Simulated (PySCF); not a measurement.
# AlHCl2 (SMILES [H][Al]([Cl])[Cl]) at 6 levels

We compute a comparison of 6 runs (M06-2X/STO-3G, PBE/STO-3G, UMP2/STO-3G, CCSDT(Q)/STO-3G, NEVPT2(2,2)/STO-3G, CISD/STO-3G) of AlHCl2. 

The calculation is run with PySCF 2.14.0.

3 further runs of the same task are left out: 3 set aside as unsound or not needed.

## 1. The structure to begin with

AlHCl2 has 4 atoms, charge 0, and is taken as a singlet. SMILES: `[H][Al]([Cl])[Cl]`. The Al1–H4 distance was set to 1.826 Å, away from the relaxed value.

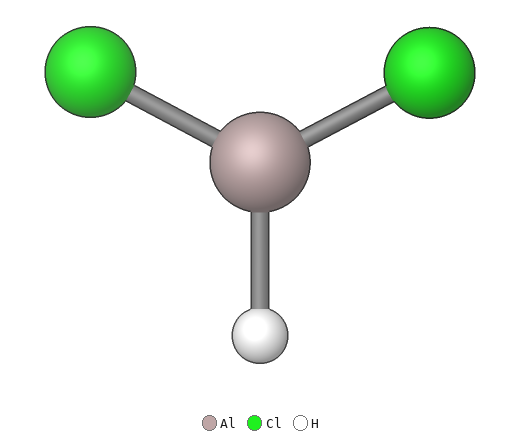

Viewed from a chosen angle; aluminium light grey, chlorine green, hydrogen white.

## 2. A single-point energy at M06-2X/STO-3G (run 1)

File calc.py:

```python
from pyscf import gto, dft

molecule = gto.M(
    atom='''
Al     0.204801     0.341139    -0.001701
Cl     4.021292     0.148500     0.026078
Cl    -1.775500     3.611405    -0.030821
H     -1.565468    -2.620351     0.003742
''',
    basis='sto-3g',
    max_memory=1860,
    unit='bohr',
    verbose=3,
)

mf = dft.RKS(molecule, xc='m06-2x')
mf.conv_tol = 1e-10
mf.grids.level = 5
mf.kernel()
if not mf.converged:
    mf = mf.newton().run(mf.mo_coeff, mf.mo_occ)

e_tot = mf.e_tot
print('Final energy', e_tot)
```

Run with:

```sh
$ OMP_NUM_THREADS=1 python calc.py
```

Log:

```text
converged SCF energy = -1150.65722580517
Final energy -1150.6572258051717
```

Run time: 4.8 s. Hardware: 1 thread of Arm Neoverse V1, shared host; peak memory 0.23 GiB.

## 3. The energy at PBE/STO-3G (run 2)

File input.py:

```python
from pyscf import gto, dft

mol = gto.M(
    atom='''
Al     0.108376     0.180523    -0.000900
Cl     2.127976     0.078583     0.013800
Cl    -0.939554     1.911073    -0.016310
H     -0.828410    -1.386630     0.001980
''',
    basis='sto-3g',
    charge=0,
    verbose=3,
    max_memory=1860,
)

mf = dft.RKS(mol)
mf.xc = 'pbe'
mf.grids.level = 5
mf.conv_tol = 1e-10
mf.kernel()
if not mf.converged:
    mf = mf.newton().run(mf.mo_coeff, mf.mo_occ)

e_tot = mf.e_tot
print(f'total energy: {e_tot:.8f} hartree')
```

Run with:

```sh
$ OMP_NUM_THREADS=1 python input.py
```

Log:

```text
converged SCF energy = -1150.04687061093
total energy: -1150.04687061 hartree
```

Wall time 3.6 s (1 thread of Arm Neoverse V1, shared host); peak memory 0.23 GiB.

## 4. The energy at UMP2/STO-3G (run 3)

File run.py:

```python
from pyscf import gto, scf, mp

mol = gto.Mole()
mol.atom = '''
Al     0.204801     0.341139    -0.001701
Cl     4.021292     0.148500     0.026078
Cl    -1.775500     3.611405    -0.030821
H     -1.565468    -2.620351     0.003742
'''
mol.basis = 'sto-3g'
mol.max_memory = 1860
mol.verbose = 4
mol.spin = 0
mol.unit = 'bohr'
mol.build()

mf = scf.UHF(mol)
mf.conv_tol = 1e-10
mf.kernel()
if not mf.converged:
    mf = mf.newton().run(mf.mo_coeff, mf.mo_occ)
for _ in range(3):
    mo, _, stable, _ = mf.stability(return_status=True)
    if stable:
        break
    mf.kernel(mf.make_rdm1(mo, mf.mo_occ))

pt = mp.MP2(mf, frozen=15).run()
e_final = pt.e_tot
print('Final energy', e_final)
```

Run with:

```sh
$ OMP_NUM_THREADS=1 python run.py
```

Log:

```text
PySCF version 2.14.0

[... 84 lines left out ...]
converged SCF energy = -1148.89046826459  <S^2> = 1.5276669e-13  2S+1 = 1
[... 3 lines left out ...]
******** <class 'pyscf.mp.ump2.UMP2'> ********
nocc = (np.int64(9), np.int64(9)), nmo = (13, 13)
frozen orbitals 15
E(UMP2) = -1148.92823209772  E_corr = -0.0377638331312937
E(SCS-UMP2) = -1148.93209123302  E_corr = -0.0416229684333993
E_corr(same-spin) = -0.00426188229709981
E_corr(oppo-spin) = -0.0335019508341939
Final energy -1148.9282320977215
```

Wall time 0.88 s (1 thread of Arm Neoverse V1, shared host); peak memory 0.12 GiB.

Runs 4 to 5 aren't shown in full; the table further down has their settings and results.

## 5. A single-point energy at CISD/STO-3G (run 6)

File input.py:

```python
from pyscf import gto, ci

mol = gto.M(
    atom=[
    ('Al', (0.108376, 0.180523, -0.000900)),
    ('Cl', (2.127976, 0.078583, 0.013800)),
    ('Cl', (-0.939554, 1.911073, -0.016310)),
    ('H', (-0.828410, -1.386630, 0.001980)),
],
    verbose=4,
    basis='sto-3g',
    max_memory=1860,
)

mf = mol.RHF()
mf.conv_tol = 1e-10
mf.kernel()
if not mf.converged:
    mf = mf.newton().run(mf.mo_coeff, mf.mo_occ)

cisd = ci.CISD(mf, frozen=15)
cisd.kernel()
e_tot = cisd.e_tot
print(f'total energy: {e_tot:.8f} hartree')
```

Run with:

```sh
$ OMP_NUM_THREADS=1 python input.py
```

Log:

```text
PySCF version 2.14.0

[... 54 lines left out ...]
converged SCF energy = -1148.89046825757
[... 1 line left out ...]
******** <class 'pyscf.ci.cisd.RCISD'> ********
CISD nocc = 9, nmo = 13
frozen orbitals 15
max_cycle = 50
direct = 0
conv_tol = 1e-09
max_cycle = 50
max_space = 12
lindep = 0
nroots = 1
Init t2, MP2 energy = -0.0377638315978074
RCISD converged
E(RCISD) = -1148.942150537959  E_corr = -0.05168228039360456
total energy: -1148.94215054 hartree
```

It took 0.84 s on 1 thread of Arm Neoverse V1, shared host; peak memory 0.12 GiB.

## 6. Overview of the runs

| run | level | integration grid | frozen core orbitals | energy (Eh) | dipole moment (D) of the reference | HOMO energy (eV) | LUMO energy (eV) | wall time |
| --- | --- | --- | --- | --- | --- | --- | --- | --- |
| 1 | M06-2X/STO-3G | 5 | – | -1150.657226 | 1.63 | -7.74 | 3.72 | 4.8 s |
| 2 | PBE/STO-3G | 5 | – | -1150.046871 | 1.42 | -5.15 | 1.78 | 3.6 s |
| 3 | UMP2/STO-3G | – | 15 | -1148.928232 | 1.76 | -9.59 | 7.04 | 0.88 s |
| 4 | CCSDT(Q)/STO-3G | – | 15 | -1148.944633 | 1.76 | -9.59 | 7.04 | 2.7 s |
| 5 | NEVPT2(2,2)/STO-3G | – | – | -1148.945968 | 1.76 | -9.59 | 7.04 | 1 s |
| 6 | CISD/STO-3G | – | 15 | -1148.942151 | 1.76 | -9.59 | 7.04 | 0.84 s |

## 7. Summary of results

| quantity | value |
| --- | --- |
| run 6: total energy | -1148.94215 Eh |
| run 6: dipole moment (Hartree–Fock density) | 1.76 D |
| run 6: HOMO energy (Hartree–Fock orbitals) | -9.59 eV |
| run 6: LUMO energy (Hartree–Fock orbitals) | 7.04 eV |
| run 6: HOMO–LUMO gap (Hartree–Fock orbitals) | 16.63 eV |
| run 6: correlation energy (15 core orbitals frozen) | -51.7 mEh |

**Reading.** Totals of different functionals can't be ranked against each other. In runs 1, 2, 3, 4, 5, 6 the basis is minimal, so the values are rough. All runs together took 14 s, the longest 4.8 s.
